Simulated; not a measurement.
## 2H-WSSe bilayer, 2H (AA'): gap against displacement field D/eps0, fitted and tested on a withheld row

System: 2H-WSSe bilayer, 2H (AA'), 2 Se, 2 W and 2 S in the cell. Cell as run: a = 3.218, b = 3.218, c = 49.801 Å, angles 90.0, 90.0, 120.0°, 6 atoms. From the study “The 2H-WSSe bilayer (2H stacking) between two gates”.

Method: plane-wave DFT, PBE-D3(BJ), built-in PAW; response to a displacement field between two gates. The program's warnings: xc potential rough in thin density. Spin-orbit coupling is left out, which matters for the bands of elements this heavy.

The smaller of the gaps on the path and on the k-mesh, counted as 0 under 0.03 eV.

The table, with one value held back:

```csv
displacement field D/eps0 (V/nm),gap (eV)
-3.619,1.1974
-1.8095,1.1161
0,1.0106
1.8095,0.8880
3.619,0.7542
5.4285,?
```

Q: What gap should the row at displacement field D/eps0 = 5.4285 V/nm hold? Fit a suitable law to the other rows.

**Law.** A field shifts band edges to first order where they sit on different layers and to second order through mixing, so the gap is fitted as a parabola in the field. In symbols, E_g = c0 + c1 D + c2 D², with gap in eV.

**Fit.** Least squares on 5 rows gives c0 = 1.0107, c1 = -0.061592 and c2 = -0.0026636.

```csv
displacement field D/eps0 (V/nm),computed,fit,computed − fit
-3.619,1.1974,1.19872,-0.00132
-1.8095,1.1161,1.11343,0.00267
0,1.0106,1.01070,-0.00010
1.8095,0.8880,0.89053,-0.00253
3.619,0.7542,0.75291,0.00129
```

The linear term is -0.0616 eV per V/nm and the quadratic one -0.00266 eV per (V/nm)².

**Prediction.** At displacement field D/eps0 = 5.4285 V/nm the law predicts 0.59786 eV. The computed value is 0.6136 eV, 0.01574 above the prediction (2.6 % of it). The row lies beyond the fitted rows, so this is an extrapolation. The miss is 8.6 times the rms residual of the fit, 0.00184.

So the prediction fails: the law follows the fitted rows but not this one.

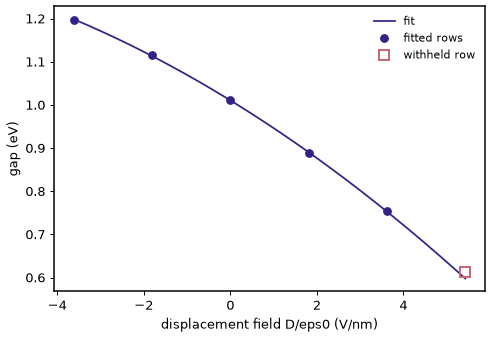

The rows, the fitted law and the withheld row.

Wall times in the study that this comes from, which may hold more runs than are used here (PBE-D3(BJ), WSeS, 6 atoms, k-mesh 24×24×1, cutoff 420 eV), all on 4 threads of Arm Neoverse V1, shared host:

| run | runs | wall time |
| --- | --- | --- |
| SCF, bands and DOS | 3 | 72 to 80 s each |
| SCF and bands | 3 | 77 s each |

[Logs are printed without paths, hosts, clocks, repeated set-up lines and the standing remarks that a program may print on its own settings, such as how far it seeks lower states.]

[Hosts, paths, dates, database ids (printed as entryN), source tags and the programs' standing remarks are cut or masked in the printed files.]

[Maps of the electrostatic potential energy from the program leave out the sawtooth potential of an applied field or a dipole correction, so their vacuum need not be flat; planar profiles and work functions include it.]
